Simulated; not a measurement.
# Field-gradient calculation, with input and output: YbN

The run: field-gradient calculation of YbN (Fm-3m, 2 atoms in the cell). Method and program: DFT, PBE, all-electron PAW with datasets made for the crystal, scalar-relativistic, no spin polarisation.

Its volume is 1.06 times that of the source entry. It belongs to a series of runs on one base structure; here: volume scaled by 1.06, crystal datasets.

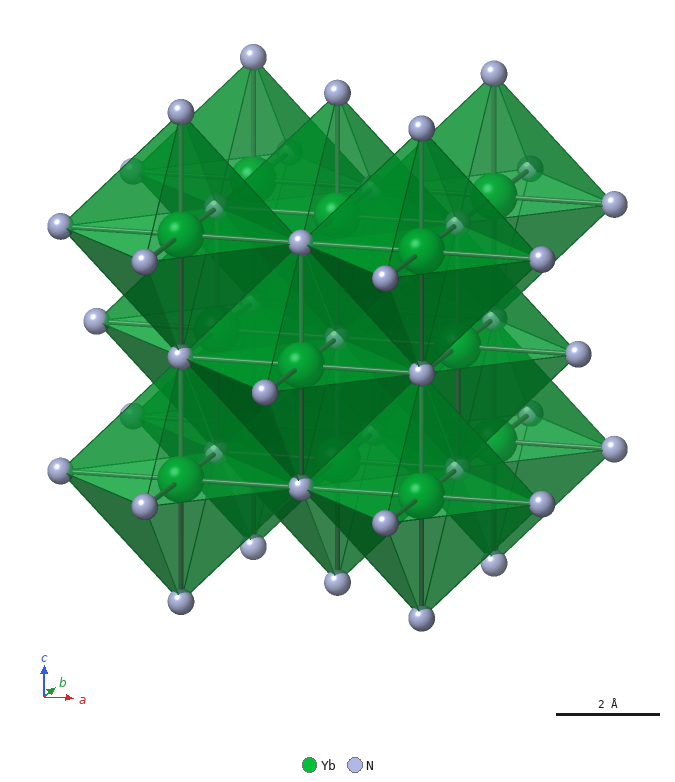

*The structure as given in the input (polyhedral view of the cell 4 times as large as that of the calculation, set on its symmetry axes, seen slightly off an axis; polyhedra are completed across the faces of the cell).*

## Input file
```yaml
crystal:
  lattice:
    - [0.0, 2.4475514814, 2.4475514814]
    - [2.4475514814, 0.0, 2.4475514814]
    - [2.4475514814, 2.4475514814, 0.0]
  atoms:
    - { symbol: Yb, position: [0.0, 0.0, 0.0] }
    - { symbol: "N", position: [0.5, 0.5, 0.5] }
kpoints:
  mp_grid: { grid: [14, 14, 14] }
scf:
  occupations: { method: fermi_dirac, width: 0.08 }
hamiltonian:
  xc: pbe
  pseudopotentials: { kind: all_electron, datasets: crystal }
output:
  forces: true
  stress: true
  eigenvalues: true
  efg: { contact_densities: true }
```

Machine: 1 thread of Arm Neoverse V2, 24 GiB of memory available, shared host.

Command:
```bash
dft run input.yaml --threads 1 --pin off --max-ram 2048MiB --backend cpu --events-out ev --progress --plain --runs-dir out
```

## Log
```
hamiltonian.pseudopotentials.datasets: crystal makes datasets for this crystal and solves the spheres of its atoms anew in each pass: cutoff 320.0 eV, the density's 1280.0 eV; recipe 8d6aca60bcf0.33, for an error of 0.50 meV an atom under PBE, 1.0 meV for the cell; an energy difference from a run of another recipe may be off by several times the error for the cell, under r2SCAN by more, where some 0.1 meV an atom stays at smaller errors; N in spheres of 1.069 Å, 5 of its electrons in bands; Yb in spheres of 1.376 Å, 24 of its electrons in bands
Yb: output.efg is read without spin–orbit coupling, which moves field gradients at and beside such atoms by some per cent and up to a factor of two; PAW files take it under magnetization.noncollinear and magnetization.spin_orbit
Engine: dft, aarch64-unknown-linux-gnu
Pseudopotentials: kind: all_electron
Pseudopotential: Yb, paw, valence charge 24, recommended cutoff 320 eV (normal), crystal/all_electron/pbe/scalar/gaussian/Yb, Koelling and Harmon's equation, gaussian nucleus
Pseudopotential: N, paw, valence charge 5, recommended cutoff 320 eV (normal), crystal/all_electron/pbe/scalar/gaussian/N, Koelling and Harmon's equation, gaussian nucleus
Functional definition: PBE
  parameter kappa = 0.804
  parameter beta = 0.06672455060314922
  exchange = pbe_x(kappa = kappa, mu = beta*pi^2/3)
  correlation = pbe_c(beta = beta)
Crystal: 2 atoms, lattice volume = 29.324 Å³
Basis set: ecut = 320 eV, 339 PW (Γ), exchange–correlation on 48×48×48 points (8 copies of the dense FFT grid, shifted against one another)
Bands: 19, of which v1, the nominal top of the filled ones, is band 15 counted from 1 (14 counted from 0)
Symmetry: 48 space group operations
Space group: Fm-3m (ITA 225), of the structure as read, at distance tolerance 3.1e-5 Å
k-points: 104 of 2744
Non-local potential: Yb, projectors of the file, l = 0: 2, l = 1: 2, l = 2: 1, l = 3: 2
Non-local potential: N, projectors of the file, l = 0: 1, l = 1: 2
PAW form: soft (Blöchl's): semilocal exchange-correlation on the pseudo side does not see the compensation charge
PAW one-centre angular grid: Yb, 590 points (default); XC on its mesh's 1827 points in the sphere
PAW one-centre angular grid: N, 110 points (default); XC on its mesh's 1979 points in the sphere
Initial density: superposition of atomic densities (neutral atoms: chi_scale 0, normalization atom)
Initial wavefunctions: pseudopotential atomic-orbital guess
Functional: x = pbe(κ = 0.804, μ = 0.2195149727645171), c = pbe(β = 0.06672455060314922)
iter 1 solved again at ethr=1.00e-1 eV; its pass at ethr=1.00e-1 eV (dr2=5.65e1 eV) is discarded
SCF iter   1: F=—  HF=-384044.228675 eV  |F-HF|=—  |Δ(HF+E_count)|=         —  Δρ=3.99e-1  dr2=5.81e1  ethr=1.00e-1  ⟨swp⟩=2.0  Hψ=18301  notcnv=0
automatic band count: the SCF goes on with 23 bands, as 19 were too few: the levels above may hold too much charge
preconditioner: auto → Kerker (q_TF=auto, 2.723 Å⁻¹)  [metal: Δε(μ)=0.001 eV  Ē_g=14.204 eV  σ=0.080 eV  W_gap=0.00  n_scr=14 (ndim 8)  ℏωp=35.6 eV  f_vac=0.000  D(μ)=14.39/eV (n_scr^D=410)]
SCF iter   2: F=—  HF=-384064.283825 eV  |F-HF|=—  |Δ(HF+E_count)|=    2.01e1  Δρ=2.46e-1  dr2=1.55e1  ethr=1.00e-1  ⟨swp⟩=3.0  Hψ=6848  notcnv=0  defer=1  recentre
SCF iter   3: F=—  HF=-384039.112616 eV  |F-HF|=—  |Δ(HF+E_count)|=    2.52e1  Δρ=1.17e-1  dr2=3.32e0  ethr=5.36e-2  ⟨swp⟩=3.0  Hψ=5825  notcnv=0
SCF iter   4: F=—  HF=-384036.239997 eV  |F-HF|=—  |Δ(HF+E_count)|=    2.87e0  Δρ=9.08e-2  dr2=3.94e0  ethr=1.15e-2  ⟨swp⟩=3.0  Hψ=5646  notcnv=0  defer=1
SCF iter   5: F=—  HF=-384035.650438 eV  |F-HF|=—  |Δ(HF+E_count)|=   5.90e-1  Δρ=3.34e-2  dr2=3.68e-1  ethr=1.15e-2  ⟨swp⟩=2.0  Hψ=4789  notcnv=0
SCF iter   6: F=—  HF=-384035.610039 eV  |F-HF|=—  |Δ(HF+E_count)|=   4.04e-2  Δρ=1.14e-2  dr2=3.69e-2  ethr=1.27e-3  ⟨swp⟩=2.2  Hψ=4802  notcnv=0  defer=4
SCF iter   7: F=—  HF=-384035.636630 eV  |F-HF|=—  |Δ(HF+E_count)|=   2.66e-2  Δρ=1.92e-2  dr2=1.09e-1  ethr=1.27e-4  ⟨swp⟩=2.5  Hψ=6059  notcnv=0  defer=3
SCF iter   8: F=—  HF=-384035.630616 eV  |F-HF|=—  |Δ(HF+E_count)|=   6.01e-3  Δρ=1.21e-2  dr2=4.40e-2  ethr=1.27e-4  ⟨swp⟩=2.0  Hψ=4040  notcnv=0  defer=1
SCF iter   9: F=—  HF=-384035.626285 eV  |F-HF|=—  |Δ(HF+E_count)|=   4.33e-3  Δρ=8.21e-3  dr2=2.14e-2  ethr=1.27e-4  ⟨swp⟩=2.0  Hψ=3958  notcnv=0  defer=1
SCF iter  10: F=—  HF=-384035.621704 eV  |F-HF|=—  |Δ(HF+E_count)|=   4.58e-3  Δρ=2.57e-3  dr2=2.79e-3  ethr=7.39e-5  ⟨swp⟩=2.1  Hψ=4015  notcnv=0
SCF iter  11: F=—  HF=-384035.622790 eV  |F-HF|=—  |Δ(HF+E_count)|=   1.09e-3  Δρ=1.33e-3  dr2=6.08e-4  ethr=9.61e-6  ⟨swp⟩=2.0  Hψ=5412  notcnv=0
iter 12 solved again at ethr=1.58e-7 eV; its pass at ethr=2.10e-6 eV (dr2=4.58e-5 eV) is discarded
SCF iter  12: F=—  HF=-384035.622705 eV  |F-HF|=—  |Δ(HF+E_count)|=   8.56e-5  Δρ=3.51e-4  dr2=4.57e-5  ethr=1.58e-7  ⟨swp⟩=2.0  Hψ=9356  notcnv=0
SCF iter  13: F=—  HF=-384035.622705 eV  |F-HF|=—  |Δ(HF+E_count)|=   2.13e-8  Δρ=1.87e-4  dr2=1.17e-5  ethr=1.58e-7  ⟨swp⟩=2.0  Hψ=3949  notcnv=0
SCF iter  14: F=—  HF=-384035.622674 eV  |F-HF|=—  |Δ(HF+E_count)|=   3.10e-5  Δρ=9.24e-5  dr2=2.96e-6  ethr=4.03e-8  ⟨swp⟩=2.0  Hψ=3949  notcnv=0
SCF iter  15: F=—  HF=-384035.622673 eV  |F-HF|=—  |Δ(HF+E_count)|=   3.00e-7  Δρ=1.50e-5  dr2=7.52e-8  ethr=1.02e-8  ⟨swp⟩=2.0  Hψ=3949  notcnv=0
SCF iter  16: F=—  HF=-384035.622673 eV  |F-HF|=—  |Δ(HF+E_count)|=   2.98e-8  Δρ=1.21e-5  dr2=5.61e-8  ethr=2.59e-10  ⟨swp⟩=2.9  Hψ=4110  notcnv=0
SCF iter  17: F=-384035.622673 eV  HF=-384035.622673 eV  |F-HF|=7.10e-9  |Δ(HF+E_count)|=   3.78e-9  Δρ=3.35e-6  dr2=4.54e-9  ethr=1.94e-10  ⟨swp⟩=2.0  Hψ=3949  notcnv=0
SCF 1 converged in 17 iterations: F = -384035.622670 eV  dr2 = 4.54e-9
  Residual-converged pass: ⟨swp⟩=2.7  Hψ=3912  notcnv=0  max |occ|·‖R‖ = 5.3e-6 eV (tolerance 5.3e-6 eV)  dr2=4.48e-9  dr2_onsite=4.94e-9  max |Δocc| = 5.8e-11
  greatest PAW one-centre occupation: 0.996 electrons in one spin orbital (limit 2), on the Yb atom at site 0 (counted from 0), in its partial waves of l = 0
```

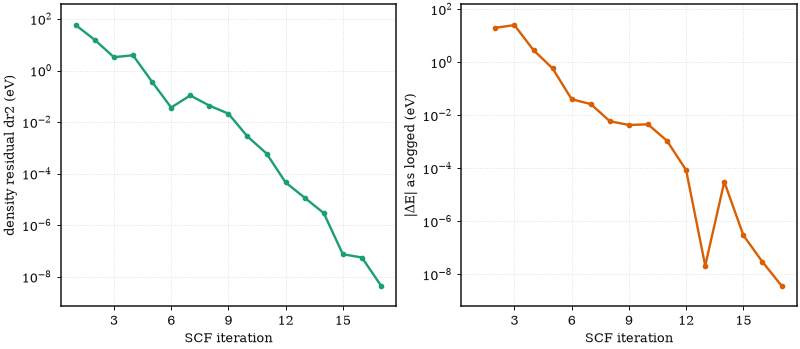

*Convergence of the self-consistent field: density residual dr2 and size of the energy change against the SCF iteration.*

The residual comes down, with one marked jump up, by a factor of about 3, at step 7.

```
SCF converged after 17 iterations
Free energy (F): -384035.622670 eV
Harris-Foulkes:  -384035.622670 eV  (|F-HF|=7.10e-9)
Internal energy: -384035.536819 eV  (E = F + TS)
E sigma→0 (E₀):  -384035.579745 eV
Entropy (-TS):   -0.085851 eV (-42.925 meV/atom)
Past the cutoff: the bands carry plane waves up to 1.75 times it, of which those up to 1.5 times it add -0.000556 eV an atom, each by itself; the spheres take 0.000134 eV an atom off the energy for waves past 1.75 times it
By the cutoff:   a pressure is off by up to 0.006 GPa (1.2 times the spheres' own share and the shells' term, over an atom's volume, and 0.004 GPa: a bound that held against runs at twice the plane waves)
Past the cutoffs: a stress includes 0.0025 GPa for waves and charges beyond them, in addition to the slope of what the spheres take
In the spheres:  the bands' charges fall short by 7.4e-8 e at most (sound up to 1e-3)
Fermi energy:    15.910907 eV
--- Per-component energies (eV) ---
  E_band       = 179.809436
  E_kinetic    = 306.711823
  E_local      = -3619.210317  (includes V_loc(G=0)·N_el)
  E_nonlocal   = -1093.260081
  E_hartree    = 1828.651992
  E_xc         = -129.891949
  E_vxc        = -168.948369  (∫ρ·V_xc dr)
  E_paw        = -390121.551145  (= ΣΔE_a)
  E_vpaw       = -12133.329574  (= ΣTr[D̂ρ^β])
  E_ewald      = -4437.524390
  E_smearing   = -0.085851  (= −TS)
  E_closure    = 13230.537248  (closes the sum)
  Σ components = -384035.622670   (vs F -384035.622670, Δ=0.00e0)
  The terms above E_closure are by the made datasets' own strengths, without shells solved beside the bands.
--- Forces (eV/Å), atoms counted from 1 ---
  atom   1  Yb    -0.00000000     0.00000000     0.00000000
  atom   2  N      0.00000000    -0.00000000    -0.00000000
  max |Σ_I F_I| component: 7.66e-30 eV/Å
--- Stress (GPa, compression-positive) ---
       -7.237685      -0.000000      -0.000000
       -0.000000      -7.237685      -0.000000
       -0.000000      -0.000000      -7.237685
  P = ⅓ Tr σ = -7.2377 GPa (-72.377 kbar)
--- PAW observables at the nuclei: V_zz in 10²¹ V/m², potentials from the cell's mean, atoms counted from 1 ---
  atom   1  Yb V_zz =    +0.000000   η = 0.0000   by run symmetry: forbidden
            electrostatic potential = -13562.793661 V   contact ρ = 6426382.977084 e/Å³
  atom   2  N  V_zz =    +0.000000   η = 0.0000   by run symmetry: forbidden
            electrostatic potential = -522.633026 V   contact ρ = 1416.538186 e/Å³
--- Band table (eV; the first three rows and the last of 104) ---
  k-point 0: bands = ["-34.9312", "-6.7702", "-6.7702", "-6.7702", "2.7047", "14.6196", "14.6196", "14.6196", "15.3519", "15.5007", "15.5007", "15.5007", "16.7849", "16.7849", "16.7849", "19.4507", "20.1122", "20.1122", "20.1122", "22.2619"]
  k-point 1: bands = ["-34.9291", "-6.8146", "-6.7735", "-6.7735", "2.7875", "14.5077", "14.6003", "14.6003", "15.3545", "15.4929", "15.4929", "15.5010", "16.5141", "16.6447", "16.6447", "19.7649", "20.1865", "20.2492", "20.2492", "22.5070"]
  k-point 2: bands = ["-34.9233", "-6.9360", "-6.7829", "-6.7829", "3.0195", "14.1415", "14.5384", "14.5384", "15.3618", "15.4723", "15.4723", "15.5016", "16.0547", "16.3176", "16.3176", "20.0651", "20.6314", "20.6314", "20.7799", "23.1640"]
  k-point 103: bands = ["-34.8748", "-7.2539", "-7.1679", "-7.0573", "3.7963", "13.6704", "14.2213", "14.3112", "15.3920", "15.4029", "15.4038", "15.4348", "15.4591", "15.5156", "15.6535", "20.0999", "21.5870", "24.3965", "25.4697", "25.4964"]
```

## Summary

```tsv
quantity	value
outcome	converged
space group (tolerance 0.01 Å)	Fm-3m (225)
electrons in bands (core shells apart)	29
free energy	−384035.6227 eV
Fermi energy	15.911 eV
pressure	−7.24 GPa
field gradient V_zz (10²¹ V/m²)	zero at all sites
largest force (length of the vector)	under 0.001 eV/Å
wall time	20 s
peak memory	0.6 GiB
```

## Remarks

Warnings of the run: the field gradients leave out spin–orbit coupling. The cell holds an odd number of electrons but the run has no spin polarisation, so it comes out as a metal. The cell is under a tension of 7.2 GPa at this level, so it is not at its equilibrium volume.
